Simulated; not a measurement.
# 1T-HfO2 on HfC(111): work function and capacitance

How does 1T-HfO2 on HfC(111) act as a gate dielectric or work-function layer?

Method: plane-wave DFT, LDA, built-in PAW.

### 1. The starting structure

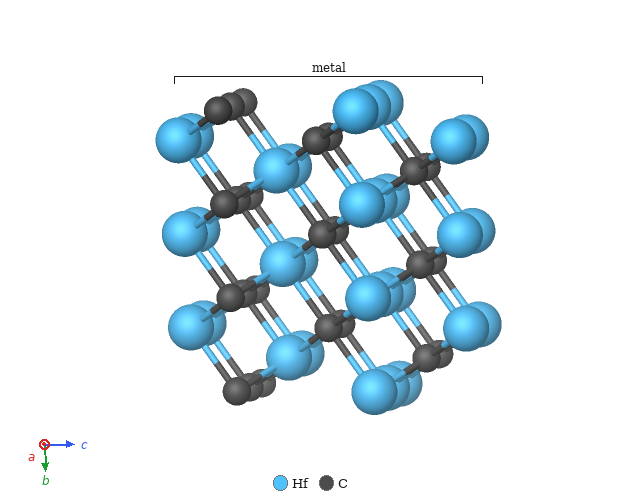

The starting structure, seen from the side, with the c axis across the page (hafnium blue, carbon dark grey). 2×3×1 cells are drawn. Some periodic images of atoms are drawn too.

The cell holds 7 atoms: 4 Hf and 3 C. Its edges and angles: a = 3.240 Å, b = 3.240 Å, c = 26.118 Å, α = 90.0°, β = 90.0°, γ = 120.0°. Vacuum lies along c.

### 2. The bare metal

The metal alone, strained to the film's lattice, gives the work function from which the change is counted. The dipole correction removes the false field that a one-sided slab makes across the periodic vacuum, so each face gets a flat vacuum level of its own.

input.yaml

```yaml
crystal:
  lattice:
    - [3.24, 0.0, 0.0]
    - [-1.62, 2.8059223083, 0.0]
    - [0.0, 0.0, 26.1179240803]
  atoms:
    - { symbol: Hf, position: [0.66666667, 0.33333333, 0.3445909396] }
    - { symbol: C, position: [0.0, 0.0, 0.3963939598] }
    - { symbol: Hf, position: [0.33333333, 0.66666667, 0.4481969799] }
    - { symbol: C, position: [0.66666667, 0.33333333, 0.5] }
    - { symbol: Hf, position: [0.0, 0.0, 0.5518030201] }
    - { symbol: C, position: [0.33333333, 0.66666667, 0.6036060402] }
    - { symbol: Hf, position: [0.66666667, 0.33333333, 0.6554090604] }
kpoints:
  mp_grid: { grid: [12, 12, 1] }
hamiltonian:
  xc: lda
scf:
  occupations: { method: fermi_dirac, width: 0.1 }
  convergence: { dr2_threshold: 1.0e-09 }
efield:
  axis: 3
  dipole_correction: true
  ramp_position: 0.97
  ramp_width: 0.06
relax:
  f_tol: 0.005
  max_steps: 90
  constraints: [{ sites: [0, 1, 2] }]
output:
  write_potential: true
  write_density: true
  volumetric_format: npy
```

On the command line:

```
$ dft run input.yaml --threads 8 --pin off --max-ram 12288MiB --backend cpu --events-out ev --progress --plain --runs-dir out
```

Numbers of over 12 decimals in the logs are rounded to 6 here.

Output:

```text
Engine: dft, aarch64-unknown-linux-gnu
Pseudopotentials: kind: paw
Pseudopotential: Hf, paw, valence charge 26, recommended cutoff 420 eV (normal), Hf.paw
Pseudopotential: C, paw, valence charge 4, recommended cutoff 420 eV (normal), C.paw
Functional definition: SPW92
  exchange = slater_x
  correlation = pw_c
Crystal: 7 atoms, lattice volume = 237.443 Å³
Basis set: ecut = 420 eV, 4743 PW (Γ)
Bands: 70, of which v1, the nominal top of the filled ones, is band 58 counted from 1 (57 counted from 0)
Symmetry: 6 space group operations
k-points: 19 of 144 (time reversal used)
Non-local potential: Hf, projectors of the file, l = 0: 3, l = 1: 2, l = 2: 2, l = 3: 3
Non-local potential: C, projectors of the file, l = 0: 2, l = 1: 2, l = 2: 1
PAW form: soft (Blöchl's): semilocal exchange-correlation on the pseudo side does not see the compensation charge
PAW frozen core: Hf, regenerated for the run's functional, and the local potential with it (the file was generated under x = pbe(κ = 0.804, μ = 0.219515), c = pbe(β = 0.066725))
PAW frozen core: C, regenerated for the run's functional, and the local potential with it (the file was generated under x = pbe(κ = 0.804, μ = 0.219515), c = pbe(β = 0.066725))
PAW one-centre angular grid: Hf, 590 points (default); XC on 64 Gauss nodes
PAW one-centre angular grid: C, 110 points (default); XC on 64 Gauss nodes
Initial density: superposition of atomic densities (neutral atoms: chi_scale 0, normalization atom), corrected by the library's trained network
Initial wavefunctions: pseudopotential atomic-orbital guess
Functional: x = slater, c = lda
SCF iter   1: F=—  HF=-62640.016660 eV  |F-HF|=—  |Δ(HF+E_count)|=         —  Δρ=7.38e-3  dr2=2.20e0  ethr=1.77e-3  p=-0.000 e·Å  D=-5.85e-14 V/Å  ΔV_dip=0.00 eV  dr2_dipole=1.45e-7  V_vac-E_F(+/−)=5.07/5.07 eV  ⟨swp⟩=7.1  Hψ=5227  notcnv=0  defer=11
efield: sawtooth ramp at fractional position 0.9700 (set: `efield.ramp_position`, or a place that a band, a saddle search or an elastic batch's reference lends), width 0.0600; the density the first Hamiltonian is built on has a dipole p = -0.000 e·Å; the dipole correction subtracts the counter field D = -5.85e-14 V/Å, which shifts the + side's vacuum level by +0.00 eV against the − side's; the planar-averaged density in the ramp window peaks in size at 4.0e-5 e/Å³
preconditioner: auto → LDOS  [metal: Δε(μ)=0.054 eV  Ē_g=17.128 eV  σ=0.100 eV  W_gap=0.13  n_scr=62 (ndim 8)  ℏωp=25.0 eV  f_vac=0.542  D(μ)=5.17/eV (n_scr^D=16)  β→1.0]
SCF iter   2: F=—  HF=-62639.878454 eV  |F-HF|=—  |Δ(HF+E_count)|=   1.38e-1  Δρ=3.99e-3  dr2=4.45e-2  ethr=1.77e-3  p=0.000 e·Å  D=2.09e-5 V/Å  ΔV_dip=-0.00 eV  dr2_dipole=1.78e-11  V_vac-E_F(+/−)=4.75/4.75 eV  ⟨swp⟩=2.4  Hψ=1728  notcnv=0  defer=40
SCF iter   3: F=—  HF=-62639.875275 eV  |F-HF|=—  |Δ(HF+E_count)|=   3.18e-3  Δρ=2.55e-3  dr2=2.37e-2  ethr=3.83e-5  p=0.000 e·Å  D=1.00e-5 V/Å  ΔV_dip=-0.00 eV  dr2_dipole=1.05e-7  V_vac-E_F(+/−)=4.76/4.76 eV  ⟨swp⟩=2.4  Hψ=2819  notcnv=0  defer=40
SCF iter   4: F=—  HF=-62639.868711 eV  |F-HF|=—  |Δ(HF+E_count)|=   6.56e-3  Δρ=5.78e-4  dr2=2.00e-3  ethr=2.04e-5  p=0.000 e·Å  D=6.35e-6 V/Å  ΔV_dip=-0.00 eV  dr2_dipole=9.35e-9  V_vac-E_F(+/−)=4.73/4.73 eV  ⟨swp⟩=2.0  Hψ=2396  notcnv=0  defer=40
SCF iter   5: F=—  HF=-62639.868516 eV  |F-HF|=—  |Δ(HF+E_count)|=   1.95e-4  Δρ=2.61e-4  dr2=2.51e-4  ethr=1.73e-6  p=0.000 e·Å  D=3.69e-6 V/Å  ΔV_dip=-0.00 eV  dr2_dipole=6.68e-10  V_vac-E_F(+/−)=4.71/4.71 eV  ⟨swp⟩=2.2  Hψ=2326  notcnv=0  defer=40
SCF iter   6: F=—  HF=-62639.868417 eV  |F-HF|=—  |Δ(HF+E_count)|=   9.91e-5  Δρ=8.58e-5  dr2=2.95e-5  ethr=2.16e-7  p=0.000 e·Å  D=1.86e-6 V/Å  ΔV_dip=-0.00 eV  dr2_dipole=3.19e-10  V_vac-E_F(+/−)=4.70/4.70 eV  ⟨swp⟩=2.7  Hψ=2591  notcnv=0  defer=40
SCF iter   7: F=—  HF=-62639.868435 eV  |F-HF|=—  |Δ(HF+E_count)|=   1.82e-5  Δρ=2.05e-5  dr2=1.29e-6  ethr=2.54e-8  p=0.000 e·Å  D=6.06e-7 V/Å  ΔV_dip=-0.00 eV  dr2_dipole=2.67e-11  V_vac-E_F(+/−)=4.69/4.69 eV  ⟨swp⟩=2.4  Hψ=2341  notcnv=0  defer=40
SCF iter   8: F=—  HF=-62639.868291 eV  |F-HF|=—  |Δ(HF+E_count)|=   1.44e-4  Δρ=9.87e-6  dr2=4.64e-7  ethr=1.11e-9  p=0.000 e·Å  D=2.22e-7 V/Å  ΔV_dip=-0.00 eV  dr2_dipole=1.00e-11  V_vac-E_F(+/−)=4.69/4.69 eV  ⟨swp⟩=2.4  Hψ=2666  notcnv=0  defer=40
SCF iter   9: F=—  HF=-62639.868291 eV  |F-HF|=—  |Δ(HF+E_count)|=   8.16e-8  Δρ=3.37e-6  dr2=2.13e-8  ethr=4.00e-10  p=0.000 e·Å  D=8.11e-8 V/Å  ΔV_dip=-0.00 eV  dr2_dipole=8.87e-13  V_vac-E_F(+/−)=4.69/4.69 eV  ⟨swp⟩=2.2  Hψ=2274  notcnv=0  defer=40
SCF iter  10: F=—  HF=-62639.868291 eV  |F-HF|=—  |Δ(HF+E_count)|=   3.41e-8  Δρ=1.45e-6  dr2=3.52e-9  ethr=1.83e-11  p=0.000 e·Å  D=3.03e-8 V/Å  ΔV_dip=-0.00 eV  dr2_dipole=1.55e-12  V_vac-E_F(+/−)=4.69/4.69 eV  ⟨swp⟩=3.3  Hψ=3258  notcnv=0  defer=40
SCF iter  11: F=-62639.868291 eV  HF=-62639.868291 eV  |F-HF|=1.40e-9  |Δ(HF+E_count)|=   6.79e-9  Δρ=5.89e-7  dr2=7.56e-10  ethr=1.00e-12  p=0.000 e·Å  D=1.65e-8 V/Å  ΔV_dip=-0.00 eV  dr2_dipole=1.01e-14  V_vac-E_F(+/−)=4.69/4.69 eV  ⟨swp⟩=11.8  Hψ=11338  notcnv=0
SCF 1 converged in 11 iterations: F = -62639.868291 eV  dr2 = 7.56e-10
  greatest PAW one-centre occupation: 0.998 electrons in one spin orbital (limit 2), on the Hf atom at site 6 (counted from 0), in its partial waves of l = 3
relax step   1: F+E_penalty+E_count = -62639.86829086 eV  Δ(F+E_penalty+E_count) = +0.000e0 eV  max|allowed force component| = 2.189e0 eV/Å  Δτ_max = 0.0000 Å  (11 SCF iters, accepted)
Initial density: handed on by an earlier stage of this run
Initial wavefunctions: those handed on with the density
iter 1 solved again at ethr=1.81e-4 eV; its pass at ethr=3.10e-3 eV (dr2=2.10e-1 eV) is discarded
SCF iter   1: F=—  HF=-62640.196593 eV  |F-HF|=—  |Δ(HF+E_count)|=         —  Δρ=8.17e-3  dr2=2.12e-1  ethr=1.81e-4  p=0.000 e·Å  D=1.80e-8 V/Å  ΔV_dip=-0.00 eV  dr2_dipole=1.03e-2  V_vac-E_F(+/−)=4.69/4.69 eV  ⟨swp⟩=1.8  Hψ=4616  notcnv=0  defer=39
efield: sawtooth ramp at fractional position 0.9700 (set: `efield.ramp_position`, or a place that a band, a saddle search or an elastic batch's reference lends), width 0.0600; the density the first Hamiltonian is built on has a dipole p = 0.000 e·Å; the dipole correction subtracts the counter field D = 1.80e-8 V/Å, which shifts the + side's vacuum level by -0.00 eV against the − side's; the planar-averaged density in the ramp window peaks in size at 1.5e-7 e/Å³
[...]
SCF iter  12: F=-62640.186878 eV  HF=-62640.186878 eV  |F-HF|=1.02e-9  |Δ(HF+E_count)|=   2.31e-9  Δρ=4.26e-7  dr2=9.47e-10  ethr=1.00e-12  p=-0.006 e·Å  D=-4.54e-3 V/Å  ΔV_dip=0.12 eV  dr2_dipole=3.50e-10  V_vac-E_F(+/−)=4.83/4.71 eV  ⟨swp⟩=11.6  Hψ=11034  notcnv=0
SCF 3 converged in 12 iterations: F = -62640.186878 eV  dr2 = 9.47e-10
relax step   3: F+E_penalty+E_count = -62640.18687785 eV  Δ(F+E_penalty+E_count) = -2.831e-2 eV  max|allowed force component| = 8.818e-1 eV/Å  Δτ_max = 0.1896 Å  (12 SCF iters, accepted)
[...]
relax step   4: F+E_penalty+E_count = -62640.22523362 eV  Δ(F+E_penalty+E_count) = -3.836e-2 eV  max|allowed force component| = 7.498e-2 eV/Å  Δτ_max = 0.0753 Å  (12 SCF iters, accepted)
[...]
relax step   5: F+E_penalty+E_count = -62640.22527566 eV  Δ(F+E_penalty+E_count) = -4.205e-5 eV  max|allowed force component| = 7.667e-2 eV/Å  Δτ_max = 0.0142 Å  (10 SCF iters, accepted)
SCF iter   1: F=—  HF=-62640.225797 eV  |F-HF|=—  |Δ(HF+E_count)|=         —  Δρ=3.74e-4  dr2=3.99e-3  ethr=3.58e-5  p=-0.007 e·Å  D=-5.08e-3 V/Å  ΔV_dip=0.13 eV  dr2_dipole=1.81e-3  V_vac-E_F(+/−)=4.83/4.69 eV  ⟨swp⟩=2.0  Hψ=1849  notcnv=0  defer=46
efield: sawtooth ramp at fractional position 0.9700 (set: `efield.ramp_position`, or a place that a band, a saddle search or an elastic batch's reference lends), width 0.0600; the density the first Hamiltonian is built on has a dipole p = -0.007 e·Å; the dipole correction subtracts the counter field D = -5.08e-3 V/Å, which shifts the + side's vacuum level by +0.13 eV against the − side's; the planar-averaged density in the ramp window peaks in size at 2.0e-7 e/Å³
preconditioner: auto → LDOS  [metal: Δε(μ)=0.017 eV  Ē_g=17.056 eV  σ=0.100 eV  W_gap=0.04  n_scr=62 (ndim 8)  ℏωp=25.0 eV  f_vac=0.556  D(μ)=4.64/eV (n_scr^D=14)  β→1.0]
SCF iter   2: F=—  HF=-62640.225726 eV  |F-HF|=—  |Δ(HF+E_count)|=   7.04e-5  Δρ=2.30e-4  dr2=2.28e-4  ethr=3.44e-6  p=-0.006 e·Å  D=-4.94e-3 V/Å  ΔV_dip=0.13 eV  dr2_dipole=7.55e-7  V_vac-E_F(+/−)=4.82/4.69 eV  ⟨swp⟩=2.0  Hψ=1654  notcnv=0  defer=46
SCF iter   3: F=—  HF=-62640.225698 eV  |F-HF|=—  |Δ(HF+E_count)|=   2.85e-5  Δρ=1.44e-4  dr2=8.29e-5  ethr=1.96e-7  p=-0.007 e·Å  D=-5.01e-3 V/Å  ΔV_dip=0.13 eV  dr2_dipole=1.71e-7  V_vac-E_F(+/−)=4.83/4.69 eV  ⟨swp⟩=2.9  Hψ=2389  notcnv=0  defer=46
SCF iter   4: F=—  HF=-62640.225673 eV  |F-HF|=—  |Δ(HF+E_count)|=   2.47e-5  Δρ=2.49e-5  dr2=6.07e-6  ethr=7.15e-8  p=-0.007 e·Å  D=-5.01e-3 V/Å  ΔV_dip=0.13 eV  dr2_dipole=1.37e-6  V_vac-E_F(+/−)=4.83/4.69 eV  ⟨swp⟩=2.0  Hψ=2076  notcnv=0  defer=46
SCF iter   5: F=—  HF=-62640.225531 eV  |F-HF|=—  |Δ(HF+E_count)|=   1.42e-4  Δρ=9.44e-6  dr2=7.14e-7  ethr=5.23e-9  p=-0.007 e·Å  D=-5.02e-3 V/Å  ΔV_dip=0.13 eV  dr2_dipole=1.56e-7  V_vac-E_F(+/−)=4.83/4.70 eV  ⟨swp⟩=2.0  Hψ=2041  notcnv=0  defer=46
SCF iter   6: F=—  HF=-62640.225531 eV  |F-HF|=—  |Δ(HF+E_count)|=   7.57e-8  Δρ=3.84e-6  dr2=5.50e-8  ethr=6.15e-10  p=-0.007 e·Å  D=-5.04e-3 V/Å  ΔV_dip=0.13 eV  dr2_dipole=2.13e-9  V_vac-E_F(+/−)=4.83/4.70 eV  ⟨swp⟩=2.0  Hψ=2221  notcnv=0  defer=46
SCF iter   7: F=—  HF=-62640.225531 eV  |F-HF|=—  |Δ(HF+E_count)|=   2.16e-8  Δρ=1.79e-6  dr2=1.65e-8  ethr=4.74e-11  p=-0.007 e·Å  D=-5.05e-3 V/Å  ΔV_dip=0.13 eV  dr2_dipole=2.83e-9  V_vac-E_F(+/−)=4.83/4.70 eV  ⟨swp⟩=2.1  Hψ=2352  notcnv=0  defer=46
SCF iter   8: F=—  HF=-62640.225531 eV  |F-HF|=—  |Δ(HF+E_count)|=   7.50e-9  Δρ=7.14e-7  dr2=1.08e-9  ethr=1.42e-11  p=-0.007 e·Å  D=-5.06e-3 V/Å  ΔV_dip=0.13 eV  dr2_dipole=9.70e-11  V_vac-E_F(+/−)=4.83/4.70 eV  ⟨swp⟩=2.2  Hψ=2364  notcnv=0  defer=46
SCF iter   9: F=-62640.225531 eV  HF=-62640.225531 eV  |F-HF|=3.49e-10  |Δ(HF+E_count)|=   2.18e-9  Δρ=2.76e-7  dr2=4.20e-10  ethr=1.00e-12  p=-0.007 e·Å  D=-5.06e-3 V/Å  ΔV_dip=0.13 eV  dr2_dipole=7.48e-11  V_vac-E_F(+/−)=4.83/4.70 eV  ⟨swp⟩=11.4  Hψ=10746  notcnv=0
SCF 6 converged in 9 iterations: F = -62640.225531 eV  dr2 = 4.20e-10
relax step   6: F+E_penalty+E_count = -62640.22553122 eV  Δ(F+E_penalty+E_count) = -2.556e-4 eV  max|allowed force component| = 2.146e-3 eV/Å  Δτ_max = 0.0062 Å  (9 SCF iters, accepted)
NSCF: frozen V_eff on 19 k-points
the band table was solved once a step of the walk had ended and its energy, with any forces and stress, was formed, with the checks that follow a solve (6427 applications of the Hamiltonian). They found nothing against the state; the energy, forces and stress were not computed again (output.eigenvalues in the input reference)
WARN: The output density's exchange-correlation potential varies sharply where the density is thin. Do not read a vacuum level from v_tot or v_xc, or from such a field of the output density. On a cell that repeats whose density bears no net charge and no dipole along the vacuum's axis use v_es (v_loc + v_h of the components); under efield.dipole_correction with no amplitude use v_es + v_field, which holds any externa [...]
SCF converged after 9 iterations
Free energy (F): -62640.225531 eV
Harris-Foulkes:  -62640.225531 eV  (|F-HF|=3.49e-10)
Internal energy: -62640.074843 eV  (E = F + TS)
E sigma→0 (E₀):  -62640.150187 eV
Entropy (-TS):   -0.150689 eV (-21.527 meV/atom)
Fermi energy:    5.539897 eV
Dipole field:    D = -0.005047 V/Å  (p = -0.006623 e·Å, saw-weighted, corrected)
Work function:   Φ+ = 4.8272 eV   Φ− = 4.6954 eV
Levels:          The Fermi level and band energies are counted from a zero that moves with the ramp; work functions are not
--- Per-component energies (eV) ---
  E_band       = -1346.283467
  E_kinetic    = 1966.765301
  E_local      = -243838.589537  (includes V_loc(G=0)·N_el)
  E_nonlocal   = -4845.241755
  E_hartree    = 120492.560005
  E_xc         = -1335.769929
  E_vxc        = -1247.567089  (∫ρ·V_xc dr)
  E_paw        = -27018.843888  (= ΣΔE_a)
  E_vpaw       = 5633.286522  (= ΣTr[D̂ρ^β])
  E_aug_tail   = 0.000018  (compensation charges beyond the density's cutoff)
  E_efield     = 0.000017  (sawtooth field / dipole correction)
  E_vefield    = -0.061180  (∫n·V_field dr)
  E_ewald      = 91929.027457
  E_core_change = 10.017468  (= ΣΔE_core)
  E_smearing   = -0.150689  (= −TS)
  E_closure    = -0.000000  (closes the sum)
  Σ components = -62640.225531   (vs F -62640.225531, Δ=0.00e0)
--- Forces (eV/Å), atoms counted from 1 ---
  atom   1  Hf    -0.00000000     0.00000000     2.39468634
  atom   2  C      0.00000000    -0.00000000    -1.78446189
  atom   3  Hf     0.00000000     0.00000000    -0.60884596
  atom   4  C     -0.00000000     0.00000000    -0.00006536
  atom   5  Hf     0.00000000    -0.00000000    -0.00022140
  atom   6  C     -0.00000000     0.00000000    -0.00214555
  atom   7  Hf     0.00000000    -0.00000000     0.00121019
  max |Σ_I F_I| component: 1.56e-4 eV/Å
--- Band table (eV; the first three rows and the last of 19) ---
  k-point 0: bands = [... 54 lower, 4.4811, 4.4811, 4.7865, 5.0695, 6.2424, 6.6021, 6.6021, 7.6057, ... 8 higher]
  k-point 1: bands = [... 54 lower, 3.9775, 4.4045, 4.8802, 5.1031, 6.1309, 6.4530, 6.7569, 7.1606, ... 8 higher]
  k-point 2: bands = [... 54 lower, 3.4710, 4.2211, 4.8216, 5.0963, 5.4841, 6.5180, 6.8005, 7.2172, ... 8 higher]
  k-point 18: bands = [... 54 lower, 2.7314, 2.9705, 5.4703, 5.5441, 5.9412, 6.1920, 7.9331, 8.6414, ... 8 higher]
--- Relaxed structure (6 steps of the walk, 6 accepted, 0 SCFs on fresh bases) ---
  F+E_penalty+E_count = -62640.22553122 eV   max|allowed force component| = 2.146e-3 eV/Å
  atoms:
    - { symbol: Hf, position: [0.666667, 0.333333, 0.344591] }
    - { symbol: C, position: [5.2112509285377527e-17, 5.286776313154905e-17, 0.396394] }
    - { symbol: Hf, position: [0.333333, 0.666667, 0.448197] }
    - { symbol: C, position: [0.666667, 0.333333, 0.498054] }
    - { symbol: Hf, position: [5.382990145078758e-17, 5.286776313154979e-17, 0.546046] }
    - { symbol: C, position: [0.333333, 0.666667, 0.601525] }
    - { symbol: Hf, position: [0.666667, 0.333333, 0.643926] }
```

It took 27 s on 8 threads of Arm Neoverse V2, shared host; peak memory 1.1 GiB.

The steps of the relaxation:

```
step  energy less that of the first step (eV)  largest force component (eV/Å)
   1                                   0.0000                          2.1887
   2                                  -0.2903                          1.2015
   3                                  -0.3186                          0.8818
   4                                  -0.3569                          0.0750
   5                                  -0.3570                          0.0767
   6                                  -0.3572                          0.0021
```

Forces are held to the 6 operations that the run works with; a distortion that breaks them can't arise in this run.

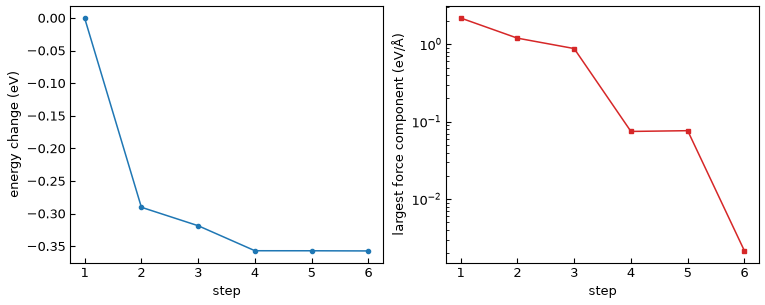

Energy and largest force along the relaxation.

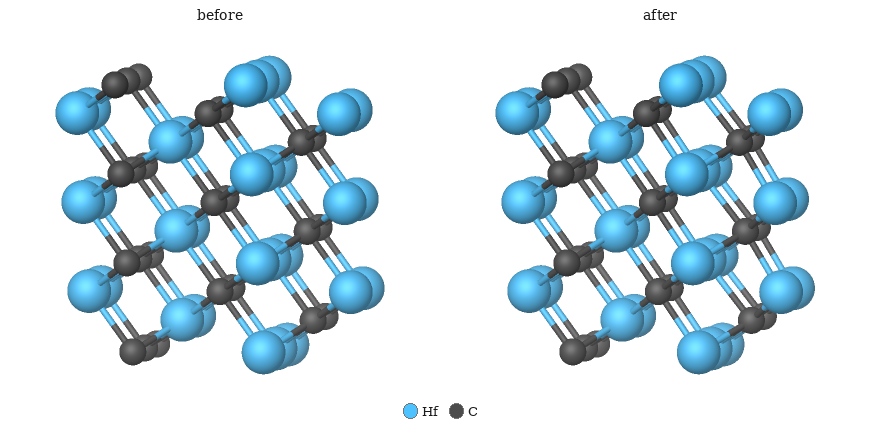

Before and after, at one scale.

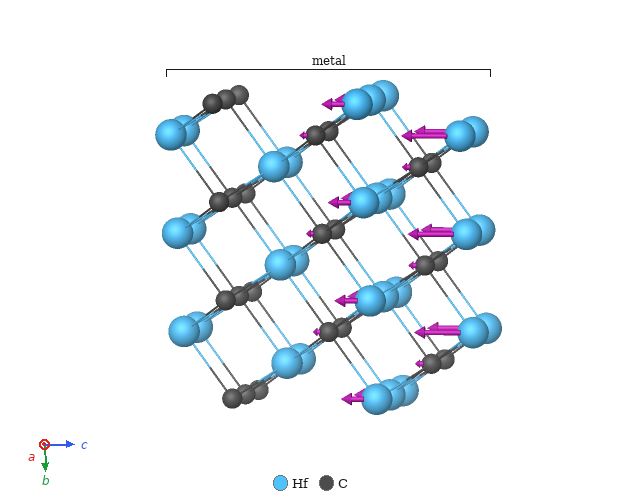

Displacements in the relaxation, exaggerated; the longest in the cell stands for 0.30 Å. 2×3×1 cells are drawn. Some periodic images of atoms are drawn too.

The atoms that moved most (Å):

```
atom     dx     dy      dz  length
 Hf7  0.000  0.000  -0.300   0.300
 Hf5  0.000  0.000  -0.150   0.150
  C6  0.000  0.000  -0.054   0.054
  C4  0.000  0.000  -0.051   0.051
```

Final coordinates:

```cif
data_structure
_symmetry_space_group_name_H-M 'P 1'
_symmetry_Int_Tables_number 1
_cell_length_a 3.2400
_cell_length_b 3.2400
_cell_length_c 26.1179
_cell_angle_alpha 90.000
_cell_angle_beta 90.000
_cell_angle_gamma 120.000
_cell_volume 237.44
loop_
_atom_site_label
_atom_site_type_symbol
_atom_site_fract_x
_atom_site_fract_y
_atom_site_fract_z
_atom_site_occupancy
Hf1 Hf 0.66667 0.33333 0.34459 1
C2 C 0.00000 0.00000 0.39639 1
Hf3 Hf 0.33333 0.66667 0.44820 1
C4 C 0.66667 0.33333 0.49805 1
Hf5 Hf 0.00000 0.00000 0.54605 1
C6 C 0.33333 0.66667 0.60153 1
Hf7 Hf 0.66667 0.33333 0.64393 1
```

This step gave:

| Property | Result |
| --- | --- |
| energy at zero smearing | -62640.1502 eV |
| work function, upper face | 4.827 eV |
| work function, lower face | 4.695 eV |
| dipole along the normal | -0.006623 e·Å |
| step between the vacuum levels | 0.1318 eV |

(Part 1 of 7 ends here.)

[Logs are printed without paths, hosts, clocks, repeated set-up lines and the standing remarks that a program may print on its own settings, such as how far it seeks lower states.]

[Hosts, paths, dates, database ids (printed as entryN), source tags and the programs' standing remarks are cut or masked in the printed files.]

[Maps of the electrostatic potential energy from the program leave out the sawtooth potential of an applied field or a dipole correction, so their vacuum need not be flat; planar profiles and work functions include it.]
